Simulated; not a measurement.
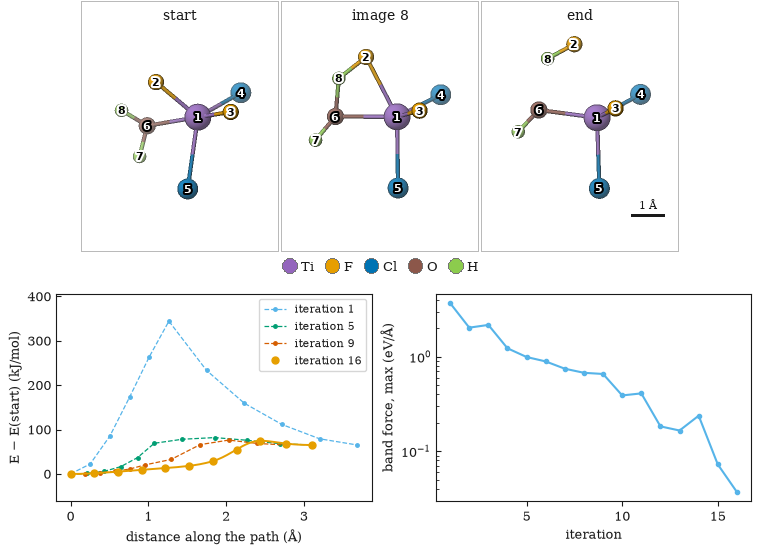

A nudged-elastic-band calculation for TiH2OCl2F2. Images are numbered from 0 (start) to 10 (end). The plot follows the band through its iterations. Style: ball-and-stick. Shown from a free direction.

Level of theory: RKS PBE-D4/def2-SVP. Set-up: 9 movable images; climbing image; force threshold 0.05 eV/Å; iteration limit 60; starting path through a guess of the saddle point.

How did the profile develop, and is the result final?

Answer. The result is final at these settings. The band converged in 16 iterations. The largest component of the band force went from 3.7 to 0.037 eV/Å. The climbing image converged on the top of the path. Its vibrational analysis gives one imaginary mode (450i cm⁻¹), as a transition state must have. The first iteration put the highest image at 344.3 kJ/mol. The energy climbs by 74.8 kJ/mol to image 8 and then falls by 9.5 kJ/mol, so the end point sits at +65.3 kJ/mol.

Wall-clock times: PBE-D4/def2-SVP vibrational analysis, 55 s; PBE-D4/def2-SVP path search (8 atoms), 4.6 min. They ran on 4 threads of Arm Neoverse V1. This isn't a like-for-like benchmark. The hosts were shared, so the times are rough. The program was a development build.
